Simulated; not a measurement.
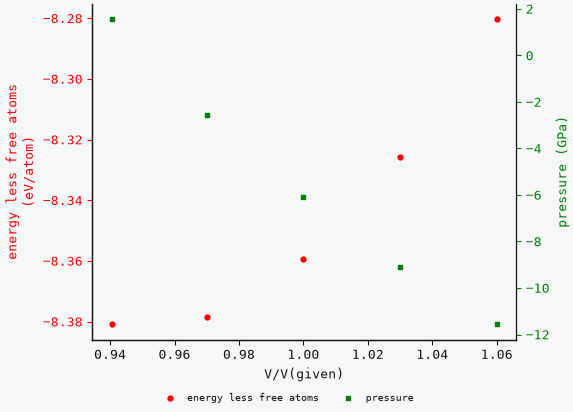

The figure shows the energy less free atoms and pressure against V/V(given) for ThS, space group Fm-3m (No. 225).

Cell as given: a = 4.047 Å, b = 4.047 Å, c = 4.047 Å, α = 60.00°, β = 60.00°, γ = 60.00°; 2 atoms.

Calculation: periodic Kohn-Sham DFT of a crystal at fixed atoms, scaled to the stated factor times the given cell; pressure positive in compression, energy less spherical unpolarised free atoms. Level: LDA, no spin-orbit coupling.

- method: all-electron LAPW
- relativity: scalar
- k mesh: 10×10×10
- occupations: Fermi–Dirac
- smearing width: 0.05 eV
- basis error target: 0.25 (meV/atom)
- nucleus: Gaussian

V(given) is 23.43 Å³/atom.

Q: What does the energy less free atoms do across the range?

A: It rises from −8.3809 eV/atom at V/V(given) 0.941 to −8.2803 eV/atom at 1.060.

Q: Read off the course of the pressure.

A: It falls from 1.6 GPa at V/V(given) 0.941 to −11.6 GPa at 1.060, and changes sign near 0.952.

Keep in mind: no spin-orbit coupling on heavy atoms.

The computed values:

```tsv
V/V(given)	energy less free atoms (eV/atom)	pressure (GPa)
0.941	-8.3809	1.6
0.970	-8.3784	-2.6
1.000	-8.3592	-6.1
1.030	-8.3257	-9.1
1.060	-8.2803	-11.6
```

Time and hardware: 5 timed runs behind this (inputs of 2 atoms) needed 19 to 31 s of wall time each (median 22 s), on one thread (processor not recorded). The program was a development build.
